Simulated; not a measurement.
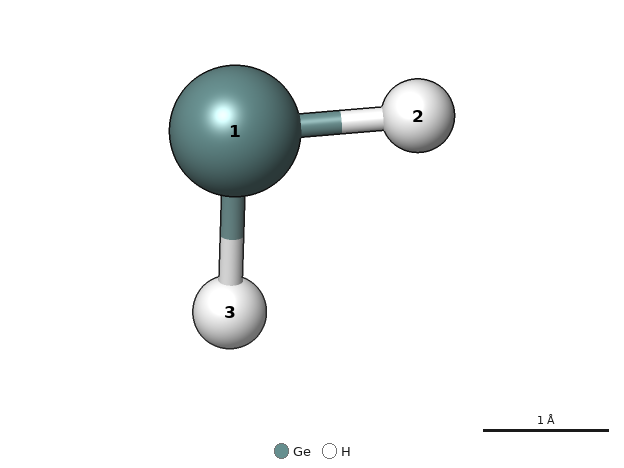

Source: calculation with the program.

Atoms carry their numbers in the input. Geometry: atoms displaced at random (about 0.06 Å) from a stationary point of PBE0-D4.

List the bonds and their lengths.

| bond | length (Å) |
| --- | --- |
| Ge1–H2 | 1.469 |
| Ge1–H3 | 1.618 |

Cost: the PBE-D4/def2-TZVPP run behind this (3 atoms in its input) took 0.7 s of wall time on 2 threads (processor not recorded). The program was a development build.
